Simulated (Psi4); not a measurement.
# Property calculation of ZnBrF

The run: property calculation of ZnBrF, SMILES [F][Zn][Br]. Method and program: PBE0/def2-TZVPP, RKS, dispersion D4 (Psi4 1.11).

The geometry was optimised with PBE0/def2-TZVP.

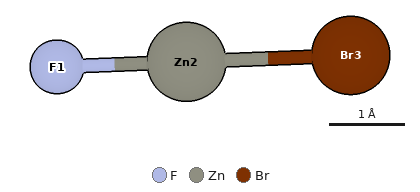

*The structure (ball-and-stick view, seen at a tilt; atoms are numbered from 1 in the order of the input). Sticks mark near contacts.*

**Results in brief**

| quantity | value |
| --- | --- |
| outcome | converged |
| total energy | −4452.889617 hartree |
| dispersion energy | −0.001490 hartree |
| basis functions | 143 |
| HOMO | −8.88 eV |
| LUMO | −1.85 eV |
| dipole moment | 0.96 D |
| hardware | 2 threads of Intel Xeon @ 2.50GHz (Skylake/Cascade Lake), 189 GiB of memory available, shared host |
| wall time | 65 s (CPU time 78 s) |
| peak memory | 0.83 GiB |

**The input (job.inp)**
```
memory 3300 MB

molecule system {
  0 1
  F      1.884802     0.193096    -1.968633
  Zn     1.002588    -0.066909    -0.488793
  Br    -0.116370    -0.396686     1.388173
  units angstrom
  symmetry c1
}

set globals {
  reference            rks
  scf_type             df
  dft_radial_points    99
  dft_spherical_points 590
}

e_tot, wfn = energy("pbe0-d4/def2-TZVPP", return_wfn=True)
oeprop(wfn, "DIPOLE", "MULLIKEN_CHARGES", "LOWDIN_CHARGES", "WIBERG_LOWDIN_INDICES", title="PBE0-D4")
print_variables()
```

Run as:
```bash
psi4 -n 2 job.inp job.out
```

**Output**
```
Psi4 1.11 release

   => Loading Basis Set <=

    Name: DEF2-TZVPP
    Role: ORBITAL
    Keyword: BASIS

   => PBE0-D4(BJ,EEQ)ATM: Empirical Dispersion <=

        a1 =       0.400856
        a2 =       5.029288
       alp =      16.000000
        s6 =       1.000000
        s8 =       1.200655
        s9 =       1.000000
        ga =       3.000000
        gc =       2.000000
        wf =       6.000000

         ---------------------------------------------------------
                                   SCF
                              RKS Reference
                        2 Threads,   3147 MiB Core
         ---------------------------------------------------------

  ==> Geometry <==

    Molecular point group: c1
    Full point group: C_inf_v

    Geometry (in Angstrom), charge = 0, multiplicity = 1:

       Center              X                  Y                   Z               Mass
    ------------   -----------------  -----------------  -----------------  -----------------
         F           -0.000002110778    -0.000000418046    -2.615431274277    18.998403162730
         ZN          -0.000002110778    -0.000000418046    -0.873067773907    63.929142010000
         BR           0.000002218010     0.000000439283     1.336869157462    78.918337600000

  Running in c1 symmetry.

  Rotational constants: A = ************  B =      0.05272  C =      0.05272 [cm^-1]
  Rotational constants: A = ************  B =   1580.63124  C =   1580.63124 [MHz]
  Nuclear repulsion =  375.604175867361221

  Charge       = 0
  Multiplicity = 1
  Electrons    = 74
  Nalpha       = 37
  Nbeta        = 37

  ==> Algorithm <==

  SCF Algorithm Type is DF.
  DIIS enabled.
  MOM disabled.
  Fractional occupation disabled.
  Guess Type is SAD.
  Energy threshold   = 1.00e-06
  Density threshold  = 1.00e-06
  Integral threshold = 1.00e-12

  ==> Primary Basis <==

  Basis Set: DEF2-TZVPP
    Blend: DEF2-TZVPP
    Number of shells: 45
    Number of basis functions: 143
    Number of Cartesian functions: 171
    Spherical Harmonics?: true
    Max angular momentum: 4

  ==> DFT Potential <==

   => LibXC <=

    Version 7.1.2

   => Composite Functional: PBE0-D4BJEEQATM <=

    PBE0-d4bjeeqatm Hyb-GGA Exchange-Correlation Functional

    Deriv               =              1
    GGA                 =           TRUE
    Meta                =          FALSE

    Exchange Hybrid     =           TRUE
    MP2 Hybrid          =          FALSE

   => Exchange Functionals <=

    0.7500   Perdew, Burke & Ernzerhof

   => Exact (HF) Exchange <=

    0.2500               HF

   => Correlation Functionals <=

    1.0000   Perdew, Burke & Ernzerhof

   => LibXC Density Thresholds  <==

    XC_HYB_GGA_XC_PBEH:  1.00E-15

   => Molecular Quadrature <=

    Radial Scheme          =       TREUTLER
    Pruning Scheme         =           NONE
    Nuclear Scheme         =       TREUTLER

    Blocking Scheme        =         OCTREE
    BS radius alpha        =              1
    Pruning alpha          =              1
    Radial Points          =             99
    Spherical Points       =            590
    Total Points           =         166258
    Total Blocks           =           1343
    Max Points             =            256
    Max Functions          =            131
    Weights Tolerance      =       1.00E-15

   => Loading Basis Set <=

    Name: (DEF2-TZVPP AUX)
    Role: JKFIT
    Keyword: DF_BASIS_SCF

  ==> Integral Setup <==

  DFHelper Memory: AOs need 0.094 GiB; user supplied 1.877 GiB.
  SCF_SUBTYPE=INCORE selected. In-core MEM_DF algorithm will be used.
  Using in-core AOs.

  ==> MemDFJK: Density-Fitted J/K Matrices <==

    J tasked:                   Yes
    K tasked:                   Yes
    wK tasked:                   No
    Memory [MiB]:              1921
    Algorithm:                 Core
    Schwarz Cutoff:           1E-12
    Mask sparsity (%):       7.8439
    Fitting Condition:        1E-10

   => Auxiliary Basis Set <=

  Basis Set: (DEF2-TZVPP AUX)
    Blend: DEF2-UNIVERSAL-JKFIT
    Number of shells: 143
    Number of basis functions: 607
    Number of Cartesian functions: 841
    Spherical Harmonics?: true
    Max angular momentum: 6

  Cached 100.0% of DFT collocation blocks in 0.428 [GiB].

  Minimum eigenvalue in the overlap matrix is 5.8936343859E-03.
  Reciprocal condition number of the overlap matrix is 1.4765030691E-03.
    Using symmetric orthogonalization.

  ==> Pre-Iterations <==

  SCF Guess: Superposition of Atomic Densities via on-the-fly atomic UHF (no occupation information).

   -------------------------
    Irrep   Nso     Nmo
   -------------------------
     A        143     143
   -------------------------
    Total     143     143
   -------------------------

  ==> Iterations <==

                           Total Energy        Delta E     RMS |[F,P]|

   @DF-RKS iter SAD: -4448.43245570374256   -4.44843e+03   0.00000e+00
   @DF-RKS iter   1: -4450.09246633123075   -1.66001e+00   3.03662e-02 DIIS/ADIIS
   @DF-RKS iter   2: -4404.21288651694795    4.58796e+01   6.56219e-02 DIIS/ADIIS
   @DF-RKS iter   3: -4452.55554874223981   -4.83427e+01   9.24295e-03 DIIS/ADIIS
   @DF-RKS iter   4: -4452.75311117567253   -1.97562e-01   4.16070e-03 DIIS/ADIIS
   @DF-RKS iter   5: -4452.88505871675079   -1.31948e-01   1.01865e-03 DIIS/ADIIS
   @DF-RKS iter   6: -4452.88851792858804   -3.45921e-03   4.27337e-04 DIIS/ADIIS
   @DF-RKS iter   7: -4452.88942892853629   -9.11000e-04   1.77913e-04 DIIS/ADIIS
   @DF-RKS iter   8: -4452.88961540590299   -1.86477e-04   2.05518e-05 DIIS
   @DF-RKS iter   9: -4452.88961739027582   -1.98437e-06   3.03763e-06 DIIS
   @DF-RKS iter  10: -4452.88961743744130   -4.71655e-08   6.92496e-07 DIIS
  Energy and wave function converged.

  ==> Post-Iterations <==

   Electrons on quadrature grid:
      Ntotal   =   73.9999988897 ; deviation = -1.110e-06

    Orbital Energies [Eh]
    ---------------------

    Doubly Occupied:

       1A   -483.267799     2A   -347.667617     3A    -62.667960
       4A    -56.440548     5A    -56.438608     6A    -56.438608
       7A    -42.406912     8A    -37.348740     9A    -37.348740
      10A    -37.344798    11A    -24.721256    12A     -8.786797
      13A     -6.594619    14A     -6.588222    15A     -6.588222
      16A     -4.954999    17A     -3.331807    18A     -3.331807
      19A     -3.326917    20A     -2.680850    21A     -2.678831
      22A     -2.678831    23A     -2.673623    24A     -2.673623
      25A     -1.149939    26A     -0.798792    27A     -0.592127
      28A     -0.588916    29A     -0.588916    30A     -0.585201
      31A     -0.585201    32A     -0.425496    33A     -0.393068
      34A     -0.393068    35A     -0.387468    36A     -0.326505
      37A     -0.326505

    Virtual:

      38A     -0.068105    39A     -0.011644    40A     -0.011644
      41A      0.068818    42A      0.110032    43A      0.159190
      44A      0.159190    45A      0.203754    46A      0.203754
      47A      0.204362    48A      0.275597    49A      0.275597
      50A      0.285803    51A      0.285803    52A      0.331604
      53A      0.341669    54A      0.341669    55A      0.440460
      56A      0.518209    57A      0.518209    58A      0.533300
      59A      0.702541    60A      0.751758    61A      0.751758
      62A      0.909712    63A      1.054296    64A      1.098095
      65A      1.098095    66A      1.152257    67A      1.152257
      68A      1.216381    69A      1.348570    70A      1.348570
      71A      1.450845    72A      1.450845    73A      1.520535
      74A      1.520536    75A      1.525092    76A      1.525092
      77A      1.534827    78A      1.623434    79A      1.623434
      80A      1.626129    81A      1.644646    82A      1.644646
      83A      1.805785    84A      2.006084    85A      2.006085
      86A      2.176256    87A      2.176256    88A      2.295396
      89A      2.295396    90A      2.420619    91A      2.763555
      92A      3.312074    93A      3.312074    94A      3.337546
      95A      3.810462    96A      3.814500    97A      3.814500
      98A      3.821852    99A      3.821852   100A      3.892257
     101A      3.892257   102A      4.007680   103A      4.007681
     104A      4.039899   105A      4.096016   106A      4.096016
     107A      4.279665   108A      4.389496   109A      4.750365
     110A      4.750365   111A      4.868629   112A      4.868629
     113A      5.429476   114A      6.915624   115A      6.915626
     116A      6.930751   117A      6.930751   118A      6.947412
     119A      6.947412   120A      6.977714   121A      7.419503
     122A      8.324150   123A      8.324153   124A      8.431275
     125A      8.431275   126A      8.794498   127A     14.200475
     128A     14.200504   129A     14.204143   130A     14.204143
     131A     14.206035   132A     14.206049   133A     14.209194
     134A     14.209194   135A     14.227769   136A     14.973959
     137A     14.973959   138A     14.980585   139A     14.980586
     140A     15.009464   141A     15.009464   142A     15.144372
     143A     56.949693

    Final Occupation by Irrep:
              A
    DOCC [    37 ]
    NA   [    37 ]
    NB   [    37 ]

  @DF-RKS Final Energy: -4452.88961743744130

   => Energetics <=

    Nuclear Repulsion Energy =            375.6041758673612208
    One-Electron Energy =               -6953.7374861692051127
    Two-Electron Energy =                2255.3209172824967936
    DFT Exchange-Correlation Energy =    -130.0757346041515632
    Empirical Dispersion Energy =          -0.0014898139426357
    VV10 Nonlocal Energy =                  0.0000000000000000
    Total Energy =                      -4452.8896174374413022

Computation Completed

Properties will be evaluated at   0.000000,   0.000000,   0.000000 [a0]

Properties computed using the SCF density matrix

 Multipole Moments:

 ------------------------------------------------------------------------------------
     Multipole            Electronic (a.u.)      Nuclear  (a.u.)        Total (a.u.)
 ------------------------------------------------------------------------------------

 L = 1.  Multiply by 2.5417464519 to convert [e a0] to [Debye]
 Dipole X            :          0.0000065           -0.0000089           -0.0000024
 Dipole Y            :          0.0000013           -0.0000018           -0.0000005
 Dipole Z            :          5.9348701           -5.5567287            0.3781414
 Magnitude           :                                                    0.3781414

 ------------------------------------------------------------------------------------

	total time  =         61 seconds =       1.02 minutes

Properties will be evaluated at   0.000000,   0.000000,   0.000000 [a0]

Properties computed using the PBE0-D4 density matrix

 Multipole Moments:

 ------------------------------------------------------------------------------------
     Multipole            Electronic (a.u.)      Nuclear  (a.u.)        Total (a.u.)
 ------------------------------------------------------------------------------------

 L = 1.  Multiply by 2.5417464519 to convert [e a0] to [Debye]
 Dipole X            :          0.0000065           -0.0000089           -0.0000024
 Dipole Y            :          0.0000013           -0.0000018           -0.0000005
 Dipole Z            :          5.9348701           -5.5567287            0.3781414
 Magnitude           :                                                    0.3781414

 ------------------------------------------------------------------------------------
  Mulliken Charges: (a.u.)
   Center  Symbol    Alpha    Beta     Spin     Total
       1     F     4.74197  4.74197  0.00000 -0.48394
       2    ZN    14.62784 14.62784  0.00000  0.74431
       3    BR    17.63019 17.63019  0.00000 -0.26038

   Total alpha = 37.00000, Total beta = 37.00000, Total charge =  0.00000

  Lowdin Charges: (a.u.)
   Center  Symbol    Alpha    Beta     Spin     Total
       1     F     4.65908  4.65908  0.00000 -0.31816
       2    ZN    14.90067 14.90067  0.00000  0.19866
       3    BR    17.44025 17.44025  0.00000  0.11949

  Total alpha = 37.00000, Total beta = 37.00000, Total charge =  0.00000

  Wiberg Bond Indices using Orthogonal Lowdin Orbitals:

  Irrep: 1 Size: 3 x 3

                 1                   2                   3

    1     0.00000000000000     1.26767029735853     0.04812868602200
    2     1.26767029735853     0.00000000000000     1.85707806388137
    3     0.04812868602200     1.85707806388137     0.00000000000000

  Atomic Valences:

 #  #
 Irrep: 1
      1:    1.315798983380537
      2:    3.124748361239899
      3:    1.905206749903372

  Variable Map:
  ----------------------------------------------------------------------------
  "CURRENT ENERGY"                                  =>   -4452.889617437441
  "CURRENT REFERENCE ENERGY"                        =>   -4452.889617437441
  "DD SOLVATION ENERGY"                             =>       0.000000000000
  "DFT FUNCTIONAL TOTAL ENERGY"                     =>   -4452.888127623499
  "DFT TOTAL ENERGY"                                =>   -4452.889617437441
  "DFT VV10 ENERGY"                                 =>       0.000000000000
  "DFT XC ENERGY"                                   =>    -130.075734604152
  "DISPERSION CORRECTION ENERGY"                    =>      -0.001489813943
  "GRID ELECTRONS ALPHA"                            =>      36.999999444850
  "GRID ELECTRONS BETA"                             =>      36.999999444850
  "GRID ELECTRONS TOTAL"                            =>      73.999998889701
  "NUCLEAR REPULSION ENERGY"                        =>     375.604175867361
  "ONE-ELECTRON ENERGY"                             =>   -6953.737486169205
  "PBE0-D4(BJ,EEQ)ATM DISPERSION CORRECTION ENERGY" =>      -0.001489813943
  "PCM POLARIZATION ENERGY"                         =>       0.000000000000
  "PE ENERGY"                                       =>       0.000000000000
  "SCF ITERATION ENERGY"                            =>   -4452.889617437441
  "SCF ITERATIONS"                                  =>      10.000000000000
  "SCF TOTAL ENERGY"                                =>   -4452.889617437441
  "TWO-ELECTRON ENERGY"                             =>    2255.320917282497
  "XC GRID RADIAL POINTS"                           =>      99.000000000000
  "XC GRID SPHERICAL POINTS"                        =>     590.000000000000
  "XC GRID TOTAL POINTS"                            =>  166258.000000000000

  Array Variable Map:
  ----------------------------------------------------------------------------
  "CURRENT DIPOLE"                                  =>      -0.000002378077 ... 0.378141445622 1 by 3
  "PBE0-D4 DIPOLE"                                  =>      -0.000002378077 ... 0.378141445622 1 by 3
  "SCF DIPOLE"                                      =>      -0.000002378077 ... 0.378141445622 1 by 3
  "SCF TOTAL ENERGIES"                              =>   -4448.432455703743 ... -4452.889617437441 1 by 11

    Psi4 run time: 0:01:02.08
```

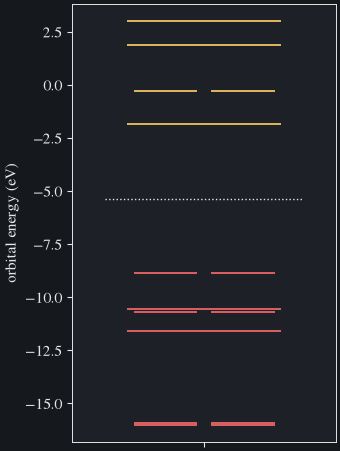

*Orbital energies near the frontier; the dotted line parts filled from empty levels, and levels within 0.02 eV of each other stand side by side.*

Highest filled −8.88 eV, lowest empty −1.85 eV, 7.03 eV apart.

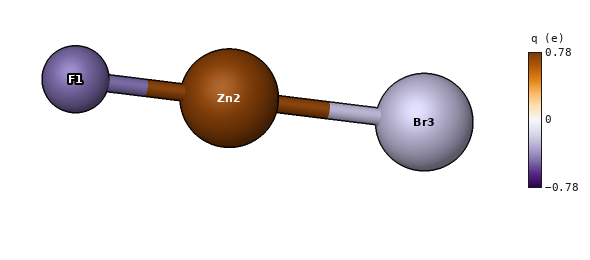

*Mulliken charges, as the colour of each atom (ball-and-stick view, seen at a tilt; atoms are numbered from 1 in the order of the input).*

By element: F −0.48, Zn +0.74 and Br −0.26 e.
